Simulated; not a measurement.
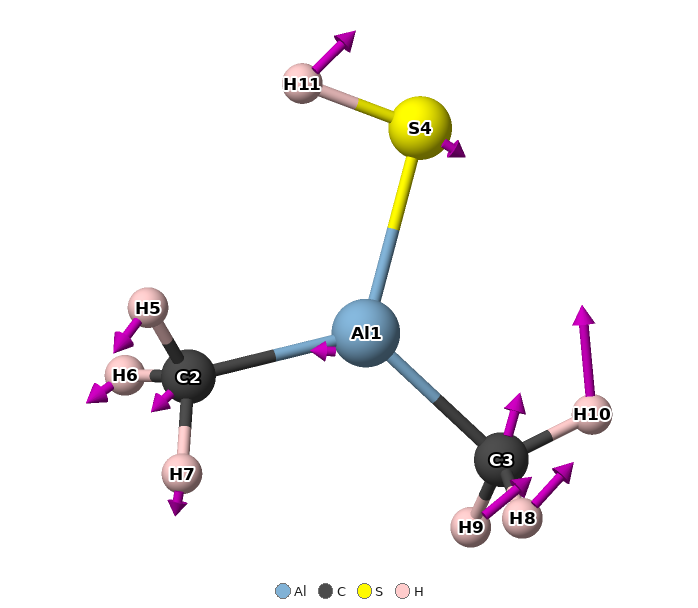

The arrows show one normal mode. Harmonic vibrations computed with RKS PBE0-D4/def2-TZVP at a stationary point of the same level.

At what wavenumber does it lie?

Answer. 147 cm⁻¹; it is mode 3 of 27 counted from the lowest.

Timing: the PBE0-D4/def2-TZVP vibrational analysis behind this (11 atoms in its input) took 1.8 min of wall time on 4 threads of Arm Neoverse V1. The host was shared with other jobs. The program was a development build.
